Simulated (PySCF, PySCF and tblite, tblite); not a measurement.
# C₅H₁₀BFO: a scan of pyramidal angle

How do energy and shieldings of C₅H₁₀BFO (`CC#C[B@@H-](F)[O+](C)C`) change along pyramidal angle?

Computed with tblite 0.8.0 (tight binding) and PySCF 2.14.0 (DFT, with response routines of our own); each step states its level. Atoms count from 0 throughout.

### 1 The starting structure

18 atoms, charge 0, multiplicity 1; geometry from: force field or distance geometry start.

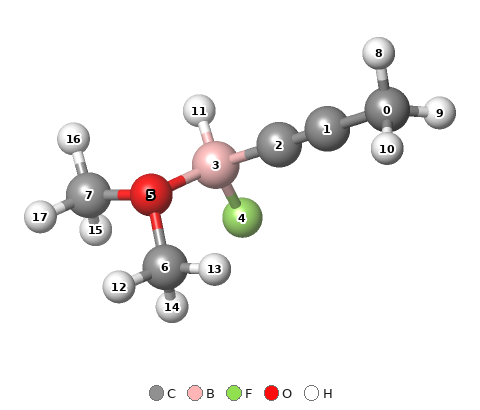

The starting geometry (carbon grey, boron pink, fluorine green, oxygen red, hydrogen white), atoms numbered.

### 2 GFN2-xTB relaxation, start minimum

Job settings and geometry (Å):

```
{"job": {"xc": "GFN2-xTB", "basis": "xTB", "kind": "relax"}, "charge": 0, "multiplicity": 1}
C      3.623500    -0.409200     0.651400
C      2.299400    -0.109500     0.062500
C      1.233100     0.122600    -0.401600
B     -0.166900     0.440600    -1.024400
F     -0.458300    -0.533100    -2.065600
O     -1.231700     0.427300     0.057200
C     -1.533700    -0.902300     0.456100
C     -2.405400     1.044900    -0.433800
H      4.075900     0.529500     1.029300
H      4.267400    -0.853000    -0.118600
H      3.493400    -1.123400     1.490400
H     -0.088700     1.512500    -1.512500
H     -2.259000    -0.890500     1.318400
H     -0.626200    -1.427200     0.844400
H     -1.981200    -1.506900    -0.360100
H     -2.823600     0.522800    -1.325800
H     -2.224800     2.112100    -0.686200
H     -3.201900     1.049300     0.346800
```

On the command line:

```bash
$ OMP_NUM_THREADS=1 python ens_run.py task.json out
```

This one command runs the whole study; its stages follow in the order run.

The program printed:

```text
step      E/eV     max force
  0    -702.02578    2.784
  1    -702.11423    5.591
  2    -702.34791    0.843
  3    -702.39096    0.623
  4    -702.42185    0.297
  5    -702.43366    0.212
  6    -702.44058    0.161
  7    -702.44480    0.175
  8    -702.44894    0.168
  9    -702.45213    0.128
 10    -702.45465    0.105
 11    -702.45642    0.107
 12    -702.45754    0.084
 13    -702.45828    0.079
 14    -702.45900    0.068
 15    -702.45982    0.065
 16    -702.46053    0.059
 17    -702.46096    0.042
 18    -702.46124    0.040
 19    -702.46158    0.064
 20    -702.46209    0.089
 21    -702.46273    0.080
 22    -702.46329    0.069
 23    -702.46371    0.065
 24    -702.46414    0.063
 25    -702.46466    0.059
 26    -702.46517    0.056
 27    -702.46551    0.043
 28    -702.46573    0.035
 29    -702.46599    0.050
 30    -702.46642    0.067
 31    -702.46709    0.070
 32    -702.46794    0.087
 33    -702.46883    0.114
 34    -702.46969    0.108
 35    -702.47049    0.073
 36    -702.47127    0.066
 37    -702.47210    0.074
 38    -702.47306    0.102
 39    -702.47415    0.089
 40    -702.47519    0.075
 41    -702.47591    0.058
 42    -702.47635    0.069
 43    -702.47668    0.063
 44    -702.47698    0.044
 45    -702.47723    0.034
 46    -702.47743    0.033
 47    -702.47762    0.044
 48    -702.47790    0.047
 49    -702.47825    0.049
 50    -702.47855    0.033
 51    -702.47873    0.023
 52    -702.47883    0.021
 53    -702.47891    0.022
 54    -702.47900    0.021
 55    -702.47909    0.024
 56    -702.47918    0.028
 57    -702.47930    0.029
 58    -702.47946    0.032
 59    -702.47963    0.030
 60    -702.47976    0.025
 61    -702.47986    0.026
 62    -702.47996    0.032
 63    -702.48010    0.046
 64    -702.48021    0.102
 65    -702.48032    0.064
 66    -702.48041    0.034
 67    -702.48050    0.036
 68    -702.48058    0.050
 69    -702.48069    0.045
 70    -702.48075    0.020
 71    -702.48080    0.017
 72    -702.48085    0.032
 73    -702.48092    0.046
 74    -702.48100    0.040
 75    -702.48106    0.022
 76    -702.48111    0.022
 77    -702.48115    0.027
 78    -702.48121    0.032
 79    -702.48127    0.023
 80    -702.48132    0.019
 81    -702.48138    0.020
 82    -702.48144    0.030
 83    -702.48150    0.024
 84    -702.48154    0.014
 85    -702.48156    0.013
 86    -702.48157    0.016
 87    -702.48160    0.020
 88    -702.48164    0.017
 89    -702.48170    0.019
 90    -702.48178    0.031
 91    -702.48188    0.048
 92    -702.48200    0.048
 93    -702.48210    0.027
 94    -702.48215    0.015
 95    -702.48218    0.017
 96    -702.48221    0.022
 97    -702.48224    0.016
 98    -702.48225    0.009
 99    -702.48227    0.009
100    -702.48228    0.010
101    -702.48230    0.011
102    -702.48232    0.014
103    -702.48235    0.015
104    -702.48238    0.018
105    -702.48242    0.018
106    -702.48245    0.015
107    -702.48248    0.015
108    -702.48250    0.015
109    -702.48252    0.016
110    -702.48253    0.014
111    -702.48254    0.009
112    -702.48256    0.009
113    -702.48257    0.013
114    -702.48259    0.019
115    -702.48262    0.018
116    -702.48264    0.012
117    -702.48266    0.015
118    -702.48268    0.012
119    -702.48269    0.007
120    -702.48270    0.006
121    -702.48271    0.006
122    -702.48271    0.006
123    -702.48272    0.006
124    -702.48272    0.004
125    -702.48272    0.002
126    -702.37552    2.875
127    -702.27708    6.013
128    -702.46585    0.778
129    -702.47760    0.235
130    -702.48151    0.214
131    -702.48230    0.093
132    -702.48271    0.078
133    -702.48286    0.037
134    -702.48291    0.023
135    -702.48295    0.018
136    -702.48296    0.016
137    -702.48297    0.006
138    -702.48298    0.007
139    -702.48298    0.011
140    -702.48299    0.011
141    -702.48299    0.006
142    -702.48299    0.003
143    -702.48300    0.005
144    -702.48300    0.007
145    -702.48300    0.005
146    -702.48300    0.005
147    -702.48300    0.004
148    -702.48301    0.004
149    -702.48301    0.002
```

Hardware: 1 thread of Intel Xeon Platinum 8488C, shared host.

Gain 0.457 eV; displacement 0.27 Å root mean square.

### 3 Relaxed scan, pyramidal angle

Job settings and geometry (Å):

```
{"job": {"xc": "GFN2-xTB", "basis": "xTB", "coordinate": [["t", [7, 3, 6, 5], 0.3333333333333333], ["t", [3, 6, 7, 5], 0.3333333333333333], ["t", [6, 7, 3, 5], 0.3333333333333333]], "kind": "drive"}, "charge": 0, "multiplicity": 1}
C      3.514619    -0.553657     0.673569
C      2.274174    -0.157489     0.037469
C      1.245209     0.184553    -0.485021
B     -0.052126     0.611202    -1.204000
F     -0.541328    -0.292105    -2.120121
O     -1.289888     0.518290     0.035525
C     -1.352939    -0.792153     0.576464
C     -2.543158     0.940255    -0.474893
H      3.867735     0.238004     1.334950
H      4.273973    -0.742821    -0.085158
H      3.368061    -1.463491     1.257029
H     -0.130304     1.739430    -1.567343
H     -2.066813    -0.810948     1.403833
H     -0.353318    -1.031746     0.934289
H     -1.647982    -1.518241    -0.186286
H     -2.857420     0.314012    -1.314751
H     -2.424145     1.966377    -0.815719
H     -3.293241     0.897998     0.319201
```

The program printed:

```text
point  coordinate     E/eV
  0    -32.900     -702.48294
  1    -24.100     -702.43685
  2    -12.500     -702.34027
  3     -0.200     -702.28347
  4     12.200     -702.33167
  5     23.800     -702.40671
  6     32.500     -702.42847
  7     39.800     -702.34760
```

Hardware: 1 thread of Intel Xeon Platinum 8488C, shared host.

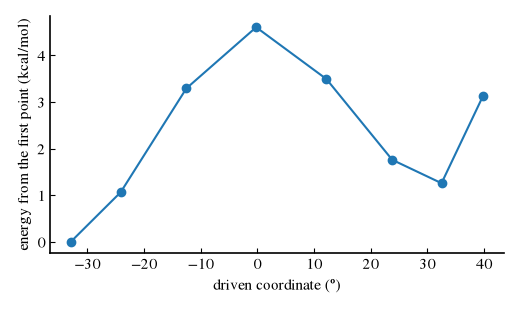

Energy along the scan.

### 4 Relaxed scan, pyramidal angle

job is that of step 3.

The program printed:

```text
point  coordinate     E/eV
  0    -40.000     -702.41849
```

### 5 Shieldings, coordinate held at 39.8: PBE0/pcSseg-1 in methanol

Job settings and geometry (Å):

```
{"job": {"kind": "nmr", "xc": "PBE0", "basis": "pcSseg-1", "solvent": "methanol", "every": 1, "pop": false}, "charge": 0, "multiplicity": 1}
C      3.487664    -0.831655     0.441495
C      2.273205    -0.170546     0.011171
C      1.263569     0.382401    -0.341415
B     -0.028823     1.086825    -0.782965
F     -0.175908     1.308337    -2.113025
O     -1.304273    -0.274749    -0.544736
C     -1.366412    -0.461226     0.860261
C     -2.521432     0.295611    -1.004472
H      3.978853    -0.244025     1.217443
H      4.168633    -0.946030    -0.401671
H      3.253141    -1.819012     0.841188
H     -0.472732     1.952235    -0.098165
H     -1.602894     0.470764     1.378852
H     -0.386354    -0.810608     1.180696
H     -2.124885    -1.213923     1.095242
H     -3.336944    -0.418894    -0.856533
H     -2.400362     0.499508    -2.066404
H     -2.748108     1.226950    -0.480180
```

The program printed:

```text
coarse grid: 14888 points
cycle   1  E = -395.8277540530  dE =  7.770e-01  |g| = 6.171e-01  |ddm| = 3.864e+00
cycle   2  E = -395.7992673944  dE =  2.849e-02  |g| = 7.760e-01  |ddm| = 1.131e+00
cycle   3  E = -395.8981567179  dE = -9.889e-02  |g| = 1.123e-01  |ddm| = 6.293e-01
cycle   4  E = -395.9003899510  dE = -2.233e-03  |g| = 5.199e-02  |ddm| = 1.200e-01
cycle   5  E = -395.9009704653  dE = -5.805e-04  |g| = 1.884e-02  |ddm| = 4.650e-02
cycle   6  E = -395.9010486299  dE = -7.816e-05  |g| = 3.118e-03  |ddm| = 1.660e-02
cycle   7  E = -395.9010505934  dE = -1.964e-06  |g| = 1.128e-03  |ddm| = 2.882e-03
final grid: 143784 points
cycle   8  E = -395.9639679032  dE = -5.228e-05  |g| = 1.376e-02  |ddm| = 5.088e-02
cycle   9  E = -395.9639335782  dE =  3.432e-05  |g| = 2.008e-02  |ddm| = 1.910e-02
cycle  10  E = -395.9640018777  dE = -6.830e-05  |g| = 2.011e-03  |ddm| = 1.138e-02
cycle  11  E = -395.9640027595  dE = -8.818e-07  |g| = 3.194e-04  |ddm| = 1.791e-03
cycle  12  E = -395.9640027690  dE = -9.562e-09  |g| = 2.551e-04  |ddm| = 3.864e-04
cycle  13  E = -395.9640027844  dE = -1.537e-08  |g| = 4.326e-05  |ddm| = 2.040e-04
cycle  14  E = -395.9640027849  dE = -4.900e-10  |g| = 8.512e-06  |ddm| = 5.260e-05
converged SCF energy = -395.9640027849

GIAO shielding tensors (ppm)
atom      isotropic    diamagn.    paramagn.     s11        s22        s33       span
  0 C      182.370     252.754     -70.384    173.927    174.717    198.467     24.540
  1 C       80.421     276.212    -195.790    -12.314     -1.283    254.861    267.175
  2 C       96.594     259.548    -162.954      7.513      8.065    274.206    266.693
  3 B       85.530     192.162    -106.632     64.710     87.387    104.494     39.784
  4 F      316.102     468.973    -152.871    188.876    280.176    479.253    290.377
  5 O      301.076     399.261     -98.184    279.347    289.736    334.145     54.798
  6 C      123.246     250.100    -126.854     89.787     97.910    182.042     92.255
  7 C      122.227     244.584    -122.357     87.149     97.589    181.942     94.793
  8 H       29.487      27.502       1.985     24.395     27.684     36.383     11.988
  9 H       29.553      26.397       3.156     24.390     27.618     36.650     12.260
 10 H       29.513      30.663      -1.150     24.356     28.095     36.088     11.732
 11 H       28.468      33.189      -4.721     27.140     28.543     29.721      2.581
 12 H       28.573      31.902      -3.328     25.422     26.534     33.764      8.343
 13 H       27.266      32.989      -5.722     22.137     27.831     31.831      9.694
 14 H       28.027      30.337      -2.310     24.456     25.493     34.130      9.674
 15 H       27.918      27.433       0.486     24.173     25.251     34.332     10.159
 16 H       27.495      28.929      -1.434     22.867     26.325     33.293     10.427
 17 H       28.554      28.816      -0.262     25.090     26.230     34.344      9.253
```

Wall time 25 s (1 thread of Intel Xeon Platinum 8488C, shared host); peak memory 0.94 GiB.

This run: HOMO -7.52 eV, LUMO 0.26 eV; dipole 4.89 D.

### 6 Shieldings, coordinate held at -0.2: PBE0/pcSseg-1 in methanol

Job settings and geometry (Å):

```
{"job": {"kind": "nmr", "xc": "PBE0", "basis": "pcSseg-1", "solvent": "methanol", "every": 1, "pop": false}, "charge": 0, "multiplicity": 1}
C      3.443131    -0.567267     0.759329
C      2.254851    -0.128904     0.055121
C      1.269068     0.245354    -0.526646
B      0.055682     0.758283    -1.323117
F     -0.198563     0.122042    -2.501007
O     -1.355927     0.207842    -0.375015
C     -1.322935    -0.883738     0.514806
C     -2.607262     0.845566    -0.475676
H      3.776851     0.206474     1.451443
H      4.241722    -0.767901     0.044833
H      3.237240    -1.479829     1.320369
H     -0.131590     1.929679    -1.360093
H     -1.576481    -0.560818     1.530929
H     -0.306062    -1.271988     0.497961
H     -2.024992    -1.662604     0.197605
H     -3.371866     0.144143    -0.827429
H     -2.500721     1.652544    -1.196420
H     -2.911230     1.253982     0.495200
```

The program printed:

```text
coarse grid: 14888 points
cycle   1  E = -395.8306470577  dE =  7.890e-01  |g| = 6.220e-01  |ddm| = 3.873e+00
cycle   2  E = -395.7999882650  dE =  3.066e-02  |g| = 7.895e-01  |ddm| = 1.263e+00
cycle   3  E = -395.9020352483  dE = -1.020e-01  |g| = 1.100e-01  |ddm| = 7.207e-01
cycle   4  E = -395.9042082227  dE = -2.173e-03  |g| = 5.400e-02  |ddm| = 1.247e-01
cycle   5  E = -395.9048480581  dE = -6.398e-04  |g| = 1.847e-02  |ddm| = 4.675e-02
cycle   6  E = -395.9049237348  dE = -7.568e-05  |g| = 2.555e-03  |ddm| = 1.662e-02
cycle   7  E = -395.9049252330  dE = -1.498e-06  |g| = 5.475e-04  |ddm| = 2.631e-03
final grid: 143784 points
cycle   8  E = -395.9675973313  dE = -4.558e-05  |g| = 1.222e-02  |ddm| = 3.760e-02
cycle   9  E = -395.9675770768  dE =  2.025e-05  |g| = 1.669e-02  |ddm| = 1.674e-02
cycle  10  E = -395.9676246216  dE = -4.754e-05  |g| = 1.916e-03  |ddm| = 9.858e-03
cycle  11  E = -395.9676254162  dE = -7.946e-07  |g| = 3.667e-04  |ddm| = 1.718e-03
cycle  12  E = -395.9676254374  dE = -2.120e-08  |g| = 2.192e-04  |ddm| = 3.841e-04
cycle  13  E = -395.9676254486  dE = -1.122e-08  |g| = 4.028e-05  |ddm| = 1.747e-04
cycle  14  E = -395.9676254491  dE = -4.236e-10  |g| = 5.856e-06  |ddm| = 4.609e-05
converged SCF energy = -395.9676254491

GIAO shielding tensors (ppm)
atom      isotropic    diamagn.    paramagn.     s11        s22        s33       span
  0 C      182.260     252.645     -70.385    173.959    174.617    198.204     24.245
  1 C       78.231     275.713    -197.482    -12.380     -2.030    249.103    261.483
  2 C       96.686     260.162    -163.476      7.031      8.657    274.370    267.339
  3 B       89.267     190.579    -101.312     71.081     92.710    104.011     32.930
  4 F      329.576     468.637    -139.062    219.669    285.587    483.471    263.802
  5 O      305.774     404.565     -98.791    261.414    283.941    371.966    110.552
  6 C      127.451     249.489    -122.038     96.888    101.795    183.670     86.782
  7 C      124.015     242.644    -118.629     90.984     95.030    186.031     95.047
  8 H       29.501      28.237       1.263     24.375     27.686     36.442     12.068
  9 H       29.502      25.728       3.774     24.417     27.570     36.518     12.101
 10 H       29.517      30.536      -1.019     24.398     28.084     36.069     11.671
 11 H       28.163      32.600      -4.437     26.041     28.319     30.128      4.087
 12 H       28.174      31.705      -3.531     25.116     25.155     34.250      9.133
 13 H       26.692      33.275      -6.583     21.384     28.163     30.528      9.144
 14 H       28.138      30.650      -2.512     24.593     25.624     34.199      9.606
 15 H       27.903      27.327       0.576     24.295     25.044     34.370     10.075
 16 H       27.528      28.606      -1.077     23.329     25.878     33.378     10.049
 17 H       27.893      28.282      -0.388     24.098     25.098     34.484     10.385
```

Run time: 25 s. Hardware: 1 thread of Intel Xeon Platinum 8488C, shared host; peak memory 0.9 GiB.

This run: HOMO -7.50 eV, LUMO 0.41 eV; dipole 5.59 D.

### 7 Shieldings, coordinate held at -40: PBE0/pcSseg-1 in methanol

Job settings and geometry (Å):

```
{"job": {"kind": "nmr", "xc": "PBE0", "basis": "pcSseg-1", "solvent": "methanol", "every": 1, "pop": false}, "charge": 0, "multiplicity": 1}
C      3.512306    -0.552616     0.663893
C      2.273243    -0.165121     0.021525
C      1.247334     0.169643    -0.512130
B     -0.054580     0.592539    -1.214635
F     -0.614311    -0.332864    -2.050131
O     -1.287210     0.594375     0.157382
C     -1.350393    -0.764015     0.581604
C     -2.518905     0.944075    -0.463317
H      3.856568     0.241816     1.326350
H      4.275923    -0.736054    -0.091625
H      3.369524    -1.463182     1.246855
H     -0.140315     1.708131    -1.606519
H     -2.111288    -0.866485     1.360696
H     -0.370349    -1.016520     0.982701
H     -1.583283    -1.430134    -0.251324
H     -2.722146     0.311316    -1.329447
H     -2.437587     1.981331    -0.782792
H     -3.332461     0.847729     0.261807
```

The program printed:

```text
coarse grid: 14888 points
cycle   1  E = -395.8281198698  dE =  7.826e-01  |g| = 6.119e-01  |ddm| = 3.870e+00
cycle   2  E = -395.8024013180  dE =  2.572e-02  |g| = 7.615e-01  |ddm| = 1.202e+00
cycle   3  E = -395.8973714655  dE = -9.497e-02  |g| = 1.134e-01  |ddm| = 6.794e-01
cycle   4  E = -395.8996369948  dE = -2.266e-03  |g| = 5.214e-02  |ddm| = 1.222e-01
cycle   5  E = -395.9002290609  dE = -5.921e-04  |g| = 1.855e-02  |ddm| = 4.583e-02
cycle   6  E = -395.9003044249  dE = -7.536e-05  |g| = 3.086e-03  |ddm| = 1.698e-02
cycle   7  E = -395.9003064782  dE = -2.053e-06  |g| = 9.074e-04  |ddm| = 2.983e-03
final grid: 143784 points
cycle   8  E = -395.9634699197  dE = -4.399e-05  |g| = 1.369e-02  |ddm| = 4.375e-02
cycle   9  E = -395.9634350292  dE =  3.489e-05  |g| = 2.011e-02  |ddm| = 1.958e-02
cycle  10  E = -395.9635036162  dE = -6.859e-05  |g| = 1.984e-03  |ddm| = 1.167e-02
cycle  11  E = -395.9635044779  dE = -8.618e-07  |g| = 3.224e-04  |ddm| = 1.848e-03
cycle  12  E = -395.9635044892  dE = -1.126e-08  |g| = 2.432e-04  |ddm| = 3.848e-04
cycle  13  E = -395.9635045032  dE = -1.400e-08  |g| = 4.043e-05  |ddm| = 1.892e-04
cycle  14  E = -395.9635045036  dE = -4.285e-10  |g| = 7.945e-06  |ddm| = 4.911e-05
converged SCF energy = -395.9635045036

GIAO shielding tensors (ppm)
atom      isotropic    diamagn.    paramagn.     s11        s22        s33       span
  0 C      182.394     252.550     -70.155    174.156    174.516    198.511     24.355
  1 C       80.401     276.371    -195.970    -11.325     -1.957    254.486    265.811
  2 C       96.220     260.279    -164.060      6.113      8.195    274.351    268.238
  3 B       89.923     191.557    -101.634     71.642     95.330    102.797     31.154
  4 F      343.674     470.970    -127.296    242.831    295.514    492.678    249.847
  5 O      301.675     398.995     -97.320    276.564    298.083    330.378     53.813
  6 C      124.869     250.900    -126.031     92.838     99.117    182.651     89.812
  7 C      122.485     244.580    -122.095     88.681     94.900    183.873     95.192
  8 H       29.526      28.317       1.209     24.397     27.718     36.462     12.065
  9 H       29.521      25.863       3.658     24.432     27.596     36.536     12.104
 10 H       29.551      30.282      -0.731     24.397     28.069     36.187     11.790
 11 H       28.198      32.137      -3.939     25.805     28.172     30.615      4.810
 12 H       28.115      30.595      -2.480     24.418     25.866     34.061      9.643
 13 H       27.216      33.359      -6.143     22.018     27.658     31.973      9.956
 14 H       28.130      32.191      -4.061     24.562     27.316     32.512      7.950
 15 H       27.961      28.771      -0.810     23.668     27.194     33.022      9.354
 16 H       27.857      28.551      -0.693     23.762     25.140     34.670     10.908
 17 H       28.004      27.457       0.547     24.237     25.343     34.433     10.195
```

Run time: 25 s. Hardware: 1 thread of Intel Xeon Platinum 8488C, shared host; peak memory 0.98 GiB.

Key values: HOMO -7.50 eV, LUMO 0.35 eV; dipole 4.22 D.

(Continued in part 2 of 4.)
